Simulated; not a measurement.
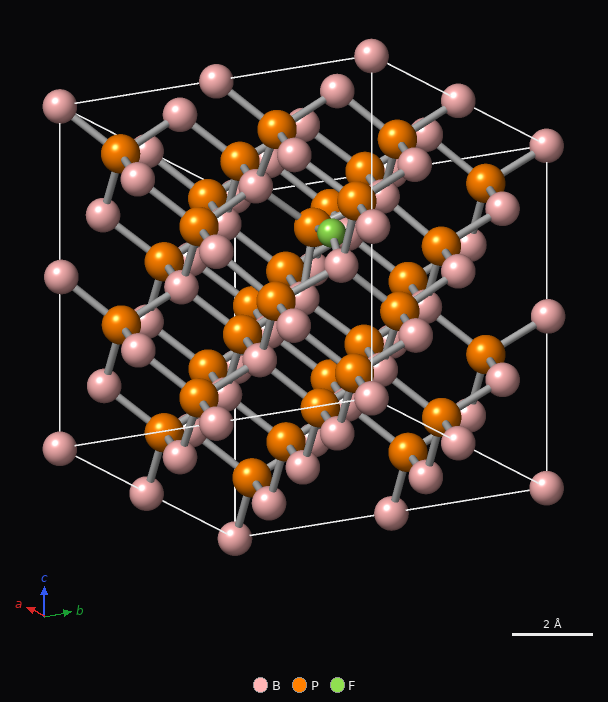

The structure (ball-and-stick view of the cell of the calculation, seen at an oblique angle).

**Run report: B32P32F, single-point calculation (part 1 of 2)**

- system: B32P32F (defect cell, 65 atoms in the cell)
- method: DFT, HSE06, PAW, plane waves (unnamed code)

**The input**
```yaml
crystal:
  lattice:
    - [9.040378, 0.000000, 0.000000]
    - [0.000000, 9.040378, 0.000000]
    - [0.000000, 0.000000, 9.040378]
  atoms:
    - { symbol: B, position: [0.999307, 0.999499, 0.998090] }
    - { symbol: B, position: [0.010019, 0.010212, 0.495651] }
    - { symbol: B, position: [0.997230, 0.500488, 0.998441] }
    - { symbol: B, position: [0.997413, 0.500644, 0.500446] }
    - { symbol: B, position: [0.500289, 0.997426, 0.998440] }
    - { symbol: B, position: [0.500463, 0.997598, 0.500442] }
    - { symbol: B, position: [0.496505, 0.496700, 0.002532] }
    - { symbol: B, position: [0.492669, 0.492862, 0.497227], spin: 0.167 }
    - { symbol: B, position: [0.248645, 0.248838, 0.999386] }
    - { symbol: B, position: [0.249046, 0.249237, 0.500477] }
    - { symbol: B, position: [0.244362, 0.749710, 0.003371] }
    - { symbol: B, position: [0.248912, 0.749171, 0.499195] }
    - { symbol: B, position: [0.749513, 0.244575, 0.003353] }
    - { symbol: B, position: [0.748980, 0.249104, 0.499192] }
    - { symbol: B, position: [0.748214, 0.748410, 0.998732] }
    - { symbol: B, position: [0.777081, 0.777291, 0.477101], spin: 0.167 }
    - { symbol: B, position: [0.251445, 0.000060, 0.248338] }
    - { symbol: B, position: [0.248918, 0.998342, 0.748913] }
    - { symbol: B, position: [0.248072, 0.499446, 0.250994] }
    - { symbol: B, position: [0.245314, 0.498351, 0.750561] }
    - { symbol: B, position: [0.751295, 0.002244, 0.246420] }
    - { symbol: B, position: [0.750967, 0.998478, 0.745975] }
    - { symbol: B, position: [0.748549, 0.500200, 0.249426] }
    - { symbol: B, position: [0.746152, 0.485835, 0.759898], spin: 0.167 }
    - { symbol: B, position: [0.999870, 0.251642, 0.248332] }
    - { symbol: B, position: [0.998148, 0.249106, 0.748918] }
    - { symbol: B, position: [0.002019, 0.751487, 0.246454] }
    - { symbol: B, position: [0.998289, 0.751159, 0.745971] }
    - { symbol: B, position: [0.499247, 0.248263, 0.250995] }
    - { symbol: B, position: [0.498162, 0.245509, 0.750558] }
    - { symbol: B, position: [0.500012, 0.748748, 0.249423] }
    - { symbol: B, position: [0.485607, 0.746327, 0.759935], spin: 0.167 }
    - { symbol: P, position: [0.124457, 0.124649, 0.124423] }
    - { symbol: P, position: [0.128200, 0.128394, 0.625524] }
    - { symbol: P, position: [0.123246, 0.624247, 0.125447] }
    - { symbol: P, position: [0.123571, 0.624955, 0.624637] }
    - { symbol: P, position: [0.624046, 0.123463, 0.125427] }
    - { symbol: P, position: [0.624767, 0.123760, 0.624636] }
    - { symbol: P, position: [0.623564, 0.623758, 0.124345] }
    - { symbol: P, position: [0.574168, 0.574359, 0.671768], spin: 0.167 }
    - { symbol: P, position: [0.372858, 0.373052, 0.127666] }
    - { symbol: P, position: [0.371093, 0.371285, 0.626931] }
    - { symbol: P, position: [0.374983, 0.873845, 0.124485] }
    - { symbol: P, position: [0.374227, 0.872299, 0.625435] }
    - { symbol: P, position: [0.873649, 0.375181, 0.124483] }
    - { symbol: P, position: [0.872115, 0.374415, 0.625431] }
    - { symbol: P, position: [0.874680, 0.874877, 0.122611] }
    - { symbol: P, position: [0.890965, 0.891150, 0.618960] }
    - { symbol: P, position: [0.374875, 0.124054, 0.376668] }
    - { symbol: P, position: [0.373752, 0.122086, 0.875303] }
    - { symbol: P, position: [0.374691, 0.624652, 0.375459] }
    - { symbol: P, position: [0.364957, 0.622043, 0.883261] }
    - { symbol: P, position: [0.876313, 0.127667, 0.373183] }
    - { symbol: P, position: [0.873786, 0.123663, 0.874563] }
    - { symbol: P, position: [0.880101, 0.626036, 0.368365] }
    - { symbol: P, position: [0.871417, 0.624389, 0.872366] }
    - { symbol: P, position: [0.123867, 0.375068, 0.376664] }
    - { symbol: P, position: [0.121889, 0.373944, 0.875305] }
    - { symbol: P, position: [0.127468, 0.876504, 0.373189] }
    - { symbol: P, position: [0.123470, 0.873983, 0.874562] }
    - { symbol: P, position: [0.624453, 0.374879, 0.375459] }
    - { symbol: P, position: [0.621854, 0.365178, 0.883233] }
    - { symbol: P, position: [0.625862, 0.880327, 0.368321] }
    - { symbol: P, position: [0.624185, 0.871608, 0.872371] }
    - { symbol: F, position: [0.706650, 0.707108, 0.601239], spin: 0.167 }
  symmetry: { detect: false }
kpoints:
  mp_grid: { grid: [1, 1, 1], shift: [0.25, 0.25, 0.25] }
hamiltonian:
  xc: hse06
magnetization:
  spin_polarized: true
scf:
  occupations: { method: fermi_dirac, width: 0.01 }
output:
  forces: true
  eigenvalues: true
  populations: true
  eigenstates: { kpoints: [[0.25, 0.25, 0.25]], e_range: [-6.0, 6.0], localisation: true }
  write_density: true
  write_potential: true
  elf: true
  volumetric_format: npy
```

Launch command:
```bash
dft run in.yaml --threads 8 --pin off --max-ram 13300MiB --runs-dir r --events-out ev --progress --plain
```

**The program's output**
```
Pseudopotentials: kind: paw
Functional definition: HSE06
  parameter a = 0.25
  parameter omega = 0.11/bohr
  exchange = pbe_x - a*pbe_x_sr(omega) + a*exact_x_sr(omega)
  correlation = pbe_c
Crystal: 65 atoms, lattice volume = 738.856 Å³
Basis set: ecut = 420 eV, 14411 PW (Γ), exchange–correlation on 128×128×128 points (8 copies of the dense FFT grid, shifted against one another)
Bands: 198, of which v1, the nominal top of the filled ones, is band 132 counted from 1 (131 counted from 0)
Symmetry: 1 space group operations
k-points: 1
Non-local potential: B, projectors of the file, l = 0: 2, l = 1: 2, l = 2: 1
Non-local potential: P, projectors of the file, l = 0: 2, l = 1: 2, l = 2: 2
Non-local potential: F, projectors of the file, l = 0: 2, l = 1: 2, l = 2: 1
PAW form: soft (Blöchl's): semilocal exchange-correlation on the pseudo side does not see the compensation charge
PAW frozen core: B, regenerated for the run's functional, and the local potential with it (the file was generated under x = pbe(κ = 0.804, μ = 0.2195149727645171), c = pbe(β = 0.06672455060314922))
PAW frozen core: P, regenerated for the run's functional, and the local potential with it (the file was generated under x = pbe(κ = 0.804, μ = 0.2195149727645171), c = pbe(β = 0.06672455060314922))
PAW frozen core: F, regenerated for the run's functional, and the local potential with it (the file was generated under x = pbe(κ = 0.804, μ = 0.2195149727645171), c = pbe(β = 0.06672455060314922))
PAW one-centre angular grid: B, 110 points (default); XC on 64 Gauss nodes
PAW one-centre angular grid: P, 110 points (default); XC on 64 Gauss nodes
PAW one-centre angular grid: F, 110 points (default); XC on 64 Gauss nodes
Initial density: superposition of atomic densities (chi_scale 0.1, normalization cell, long waves 11 % of neutral atoms (reshape's long-wave potential 1.11 eV rms, cloud 1.41 Å wide))
Starting moments: Σ|m| = 1.002 μB on 6 of 65 sites
Initial wavefunctions: pseudopotential atomic-orbital guess
Functional: x = pbe(κ = 0.804, μ = 0.2195149727645171), c = pbe(β = 0.06672455060314922), warm-up for x = pbe(κ = 0.804, μ = 0.2195149727645171) + 0.25 (exact − pbe) at short range (hse, ω = 0.20786987370883472 Å⁻¹), c = pbe(β = 0.06672455060314922); HSE06 as pw.x's `hse` composes it (authors' and Libxc's form: `xc: wpbeh`)
SCF iter   1: F=—  HF=-30061.015564 eV  |F-HF|=—  |Δ(HF+E_count)|=         —  Δρ=9.27e-2 (↑9.27e-2 ↓8.93e-2)  dr2=4.51e2  dr2_m=4.98e-2  M=0.306 μB ∫|m|=0.404 μB  β_m=0.30  ethr=1.00e-1  ⟨swp⟩=7.0  Hψ=1485  notcnv=0
preconditioner: auto → Kerker (q_TF=auto, 2.297 Å⁻¹)  [metal: Δε(μ)=0.013 eV  Ē_g=11.075 eV  σ=0.010 eV  W_gap=0.31  n_scr=146 (ndim 8)  ℏωp=22.2 eV  f_vac=0.000  D(μ)=45.38/eV (n_scr^D=460)]
spin=Collinear: Kerker preconditioning applied to the charge; magnetization (m = ρ↑ − ρ↓) channel mixes plain (no charge-response kernel on spin).
SCF iter   2: F=—  HF=-30018.016158 eV  |F-HF|=—  |Δ(HF+E_count)|=    4.30e1  Δρ=3.92e-2 (↑3.81e-2 ↓3.92e-2)  dr2=5.74e1  dr2_m=2.88e-2  M=0.730 μB ∫|m|=0.768 μB  β_m=0.30  ethr=1.00e-1  ⟨swp⟩=4.0  Hψ=822  notcnv=0
preconditioner: auto → none  [insulator: Δε(μ)=0.037 eV  Ē_g=11.000 eV  σ=0.010 eV  W_gap=0.73  n_scr=146 (ndim 8)  ℏωp=22.1 eV  f_vac=0.000  D(μ)=23.39/eV (n_scr^D=170)]
SCF iter   3: F=—  HF=-30005.010639 eV  |F-HF|=—  |Δ(HF+E_count)|=    1.30e1  Δρ=1.93e-2 (↑1.93e-2 ↓1.90e-2)  dr2=1.20e1  dr2_m=5.36e-2  M=0.992 μB ∫|m|=1.023 μB  β_m=0.30  ethr=2.18e-2  ⟨swp⟩=5.0  Hψ=1000  notcnv=0  defer=2
SCF iter   4: F=—  HF=-30002.953833 eV  |F-HF|=—  |Δ(HF+E_count)|=    2.06e0  Δρ=1.07e-2 (↑1.07e-2 ↓1.07e-2)  dr2=6.24e0  dr2_m=1.42e-2  M=0.999 μB ∫|m|=1.034 μB  β_m=0.30  ethr=4.58e-3  ⟨swp⟩=6.5  Hψ=1041  notcnv=0
SCF iter   5: F=—  HF=-30001.900282 eV  |F-HF|=—  |Δ(HF+E_count)|=    1.05e0  Δρ=5.65e-3 (↑5.65e-3 ↓5.07e-3)  dr2=9.86e-1  dr2_m=1.88e-2  M=1.000 μB ∫|m|=1.046 μB  β_m=0.30  ethr=2.37e-3  ⟨swp⟩=5.0  Hψ=988  notcnv=0
SCF iter   6: F=—  HF=-30001.747921 eV  |F-HF|=—  |Δ(HF+E_count)|=   1.52e-1  Δρ=2.52e-3 (↑2.52e-3 ↓2.35e-3)  dr2=1.92e-1  dr2_m=1.01e-2  M=1.000 μB ∫|m|=1.054 μB  β_m=0.30  ethr=3.75e-4  ⟨swp⟩=6.5  Hψ=1019  notcnv=0
SCF iter   7: F=—  HF=-30001.731694 eV  |F-HF|=—  |Δ(HF+E_count)|=   1.62e-2  Δρ=1.61e-3 (↑1.61e-3 ↓1.51e-3)  dr2=3.49e-2  dr2_m=7.02e-3  M=1.000 μB ∫|m|=1.062 μB  β_m=0.30  ethr=7.28e-5  ⟨swp⟩=6.5  Hψ=1045  notcnv=0  defer=1
SCF iter   8: F=—  HF=-30001.735642 eV  |F-HF|=—  |Δ(HF+E_count)|=   3.95e-3  Δρ=1.05e-3 (↑1.05e-3 ↓1.05e-3)  dr2=8.80e-3  dr2_m=4.19e-3  M=1.000 μB ∫|m|=1.068 μB  β_m=0.30  ethr=1.33e-5  ⟨swp⟩=6.0  Hψ=1004  notcnv=0  defer=1
Mixer restart at iter 8: flushing history
spin-set hold released at iteration 8 (site moments contracting): the magnetisation degrees of freedom join the quasi-Newton model from the next iteration; the mixer history was flushed
SCF iter   9: F=—  HF=-30001.739171 eV  |F-HF|=—  |Δ(HF+E_count)|=   3.53e-3  Δρ=7.78e-4 (↑7.78e-4 ↓7.18e-4)  dr2=3.42e-3  dr2_m=2.56e-3  M=1.000 μB ∫|m|=1.073 μB  β_m=0.52  ethr=3.34e-6  ⟨swp⟩=4.0  Hψ=822  notcnv=0  defer=2
SCF iter  10: F=—  HF=-30001.746823 eV  |F-HF|=—  |Δ(HF+E_count)|=   7.65e-3  Δρ=3.89e-4 (↑3.64e-4 ↓3.89e-4)  dr2=1.33e-2  dr2_m=5.01e-4  M=1.000 μB ∫|m|=1.084 μB  β_m=0.40  ethr=1.30e-6  ⟨swp⟩=6.5  Hψ=1259  notcnv=0  defer=1
iter 11 solved again at ethr=8.34e-8 eV; its pass at ethr=1.30e-6 eV (dr2=2.19e-4 eV) is discarded
SCF iter  11: F=—  HF=-30001.745660 eV  |F-HF|=—  |Δ(HF+E_count)|=   1.16e-3  Δρ=1.68e-4 (↑1.68e-4 ↓1.46e-4)  dr2=2.21e-4  dr2_m=1.43e-4  M=1.000 μB ∫|m|=1.089 μB  β_m=0.50  ethr=8.34e-8  ⟨swp⟩=2.0  Hψ=1771  notcnv=0
SCF iter  12: F=—  HF=-30001.745948 eV  |F-HF|=—  |Δ(HF+E_count)|=   2.87e-4  Δρ=8.17e-5 (↑8.17e-5 ↓7.23e-5)  dr2=6.58e-5  dr2_m=2.60e-5  M=1.000 μB ∫|m|=1.091 μB  β_m=0.49  ethr=8.34e-8  ⟨swp⟩=4.0  Hψ=874  notcnv=0
SCF iter  13: F=-30001.745983 eV  HF=-30001.745996 eV  |F-HF|=1.28e-5  |Δ(HF+E_count)|=   4.82e-5  Δρ=2.66e-5 (↑2.66e-5 ↓2.60e-5)  dr2=2.17e-5  dr2_m=3.53e-6  M=1.000 μB ∫|m|=1.092 μB  ethr=2.50e-8  ⟨swp⟩=4.0  Hψ=853  notcnv=0
SCF 1 stopped early in 13 iterations: F = -30001.745983 eV  dr2 = 2.17e-5
  greatest PAW one-centre occupation: 0.940 electrons in one spin orbital (limit 2), on the F atom at site 64 (counted from 0), in its partial waves of l = 0
Initial density: handed on by an earlier stage of this run
Starting moments: Σ|m| = 1.002 μB on 6 of 65 sites; this step starts from the density that it was given
Initial wavefunctions: those handed on with the density
Functional: x = pbe(κ = 0.804, μ = 0.2195149727645171) + 0.25 (exact − pbe) at short range (hse, ω = 0.20786987370883472 Å⁻¹), c = pbe(β = 0.06672455060314922); HSE06 as pw.x's `hse` composes it (authors' and Libxc's form: `xc: wpbeh`)
Exchange kernel: α = 0.2500, screened, ω = 0.2079 Å⁻¹, Wigner–Seitz truncation, v(0) = 852.4845 eV·Å³, q-mesh 1×1×1, nearest image of the exchange supercell L = 9.04 Å, pair-density grid 45×45×45, without the augmentation charges, whose exchange is taken in its separable form (sized by the pseudopotential files, 64×64×64 at the most)
Frozen-core exchange: fock
SCF iter   1: F=—  HF=-30023.699672 eV  |F-HF|=—  |Δ(HF+E_count)|=         —  Δρ=2.34e-3 (↑2.34e-3 ↓2.27e-3)  dr2=9.89e-2  dr2_m=1.08e-3  M=1.000 μB ∫|m|=1.125 μB  β_m=0.30  ethr=8.24e-8  ⟨swp⟩=11.0  Hψ=2686  notcnv=0
preconditioner: auto → none  [insulator: Δε(μ)=1.169 eV  Ē_g=12.551 eV  σ=0.010 eV  W_gap=1.00  n_scr=146 (ndim 8)  ℏωp=22.1 eV  f_vac=0.000  D(μ)=0.00/eV (n_scr^D=0)]
SCF iter   2: F=—  HF=-30023.757899 eV  |F-HF|=—  |Δ(HF+E_count)|=   5.82e-2  Δρ=1.79e-3 (↑1.79e-3 ↓1.74e-3)  dr2=4.29e-2  dr2_m=1.02e-3  M=1.000 μB ∫|m|=1.131 μB  β_m=0.48  ethr=8.24e-8  ⟨swp⟩=5.0  Hψ=1578  notcnv=0
SCF iter   3: F=—  HF=-30023.743594 eV  |F-HF|=—  |Δ(HF+E_count)|=   1.43e-2  Δρ=5.67e-4 (↑5.67e-4 ↓5.50e-4)  dr2=8.72e-3  dr2_m=2.58e-4  M=1.000 μB ∫|m|=1.135 μB  β_m=0.51  ethr=8.24e-8  ⟨swp⟩=5.0  Hψ=1552  notcnv=0
SCF iter   4: F=—  HF=-30023.742710 eV  |F-HF|=—  |Δ(HF+E_count)|=   8.84e-4  Δρ=1.87e-4 (↑1.76e-4 ↓1.87e-4)  dr2=5.30e-3  dr2_m=3.68e-5  M=1.000 μB ∫|m|=1.135 μB  β_m=0.43  ethr=8.24e-8  ⟨swp⟩=5.0  Hψ=1415  notcnv=0
SCF iter   5: F=—  HF=-30023.741675 eV  |F-HF|=—  |Δ(HF+E_count)|=   1.04e-3  Δρ=1.30e-4 (↑1.30e-4 ↓1.24e-4)  dr2=7.73e-4  dr2_m=1.67e-5  M=1.000 μB ∫|m|=1.136 μB  β_m=0.43  ethr=8.24e-8  ⟨swp⟩=4.0  Hψ=986  notcnv=0
SCF iter   6: F=—  HF=-30023.741501 eV  |F-HF|=—  |Δ(HF+E_count)|=   1.74e-4  Δρ=4.64e-5 (↑4.64e-5 ↓4.52e-5)  dr2=6.49e-5  dr2_m=6.39e-6  M=1.000 μB ∫|m|=1.136 μB  β_m=0.53  ethr=8.24e-8  ⟨swp⟩=4.0  Hψ=893  notcnv=0
SCF iter   7: F=-30023.741495 eV  HF=-30023.741495 eV  |F-HF|=2.61e-8  |Δ(HF+E_count)|=   6.31e-6  Δρ=1.76e-5 (↑1.76e-5 ↓1.73e-5)  dr2=3.03e-6  dr2_m=1.83e-6  M=1.000 μB ∫|m|=1.136 μB  ethr=2.40e-8  ⟨swp⟩=4.0  Hψ=779  notcnv=0
SCF 2 stopped early in 7 iterations: F = -30023.741495 eV  dr2 = 3.03e-6
  Residual-converged pass: ⟨swp⟩=4.0  Hψ=905  notcnv=0  max |occ|·‖R‖ = 6.1e-6 eV (tolerance 6.7e-6 eV)  dr2=3.05e-6  dr2_m=1.83e-6  dr2_onsite=1.68e-7  max |Δocc| = 0.0e0
  greatest PAW one-centre occupation: 0.943 electrons in one spin orbital (limit 2), on the F atom at site 64 (counted from 0), in its partial waves of l = 0
hybrid outer 1: dexx = +9.555e-2 eV, tail = 1.89e-5 eV
SCF iter   1: F=—  HF=-30023.741450 eV  |F-HF|=—  |Δ(HF+E_count)|=         —  Δρ=9.44e-6 (↑8.69e-6 ↓9.44e-6)  dr2=3.80e-6  dr2_m=3.18e-7  M=1.000 μB ∫|m|=1.136 μB  β_m=0.30  ethr=3.60e-8  ⟨swp⟩=7.0  Hψ=1171  notcnv=0
preconditioner: auto → none  [insulator: Δε(μ)=1.283 eV  Ē_g=12.560 eV  σ=0.010 eV  W_gap=1.00  n_scr=146 (ndim 8)  ℏωp=22.1 eV  f_vac=0.000  D(μ)=0.00/eV (n_scr^D=0)]
SCF iter   2: F=—  HF=-30023.741450 eV  |F-HF|=—  |Δ(HF+E_count)|=   2.34e-7  Δρ=6.86e-6 (↑6.86e-6 ↓6.62e-6)  dr2=2.91e-7  dr2_m=2.19e-7  M=1.000 μB ∫|m|=1.136 μB  β_m=0.29  ethr=1.41e-9  ⟨swp⟩=5.0  Hψ=742  notcnv=0
SCF iter   3: F=—  HF=-30023.741450 eV  |F-HF|=—  |Δ(HF+E_count)|=   2.25e-7  Δρ=5.44e-6 (↑5.44e-6 ↓5.14e-6)  dr2=9.50e-8  dr2_m=1.44e-7  M=1.000 μB ∫|m|=1.136 μB  β_m=0.56  ethr=1.01e-10  ⟨swp⟩=5.5  Hψ=811  notcnv=0  defer=3
SCF iter   4: F=—  HF=-30023.741451 eV  |F-HF|=—  |Δ(HF+E_count)|=   2.80e-7  Δρ=2.00e-6 (↑1.84e-6 ↓2.00e-6)  dr2=2.23e-7  dr2_m=1.70e-8  M=1.000 μB ∫|m|=1.136 μB  β_m=0.51  ethr=3.56e-11  ⟨swp⟩=6.0  Hψ=1107  notcnv=0
SCF iter   5: F=—  HF=-30023.741451 eV  |F-HF|=—  |Δ(HF+E_count)|=   1.37e-8  Δρ=7.72e-7 (↑7.06e-7 ↓7.72e-7)  dr2=5.11e-8  dr2_m=1.39e-9  M=1.000 μB ∫|m|=1.136 μB  β_m=0.45  ethr=3.56e-11  ⟨swp⟩=6.0  Hψ=823  notcnv=0
SCF iter   6: F=—  HF=-30023.741451 eV  |F-HF|=—  |Δ(HF+E_count)|=   1.10e-8  Δρ=4.34e-7 (↑4.34e-7 ↓3.90e-7)  dr2=2.58e-9  dr2_m=6.87e-10  M=1.000 μB ∫|m|=1.136 μB  β_m=0.53  ethr=1.91e-11  ⟨swp⟩=6.0  Hψ=738  notcnv=0
SCF iter   7: F=—  HF=-30023.741451 eV  |F-HF|=—  |Δ(HF+E_count)|=  6.84e-10  Δρ=2.06e-7 (↑2.06e-7 ↓1.85e-7)  dr2=1.34e-9  dr2_m=1.12e-10  M=1.000 μB ∫|m|=1.136 μB  β_m=0.49  ethr=2.04e-12 (applied; sched 1.00e-12)  ⟨swp⟩=4.0  Hψ=864  notcnv=0
SCF iter   8: F=-30023.741451 eV  HF=-30023.741451 eV  |F-HF|=6.55e-11  |Δ(HF+E_count)|=  2.40e-10  Δρ=9.51e-8 (↑9.51e-8 ↓8.92e-8)  dr2=1.25e-10  dr2_m=2.44e-11  M=1.000 μB ∫|m|=1.136 μB  ethr=1.56e-12 (applied; sched 1.00e-12)  ⟨swp⟩=3.5  Hψ=665  notcnv=0
SCF 3 converged in 8 iterations: F = -30023.741451 eV  dr2 = 1.25e-10
  Residual-converged pass: ⟨swp⟩=3.0  Hψ=688  notcnv=0  max |occ|·‖R‖ = 2.6e-7 eV (tolerance 2.7e-7 eV)  dr2=1.20e-10  dr2_m=2.57e-11  dr2_onsite=6.10e-12  max |Δocc| = 0.0e0
```

Time and hardware: the HSE06 single point behind this (65 atoms in its input) needed 2.7 min on 8 threads of Intel Xeon Platinum 8488C. The host was shared with other jobs. The unnamed code was a development build.
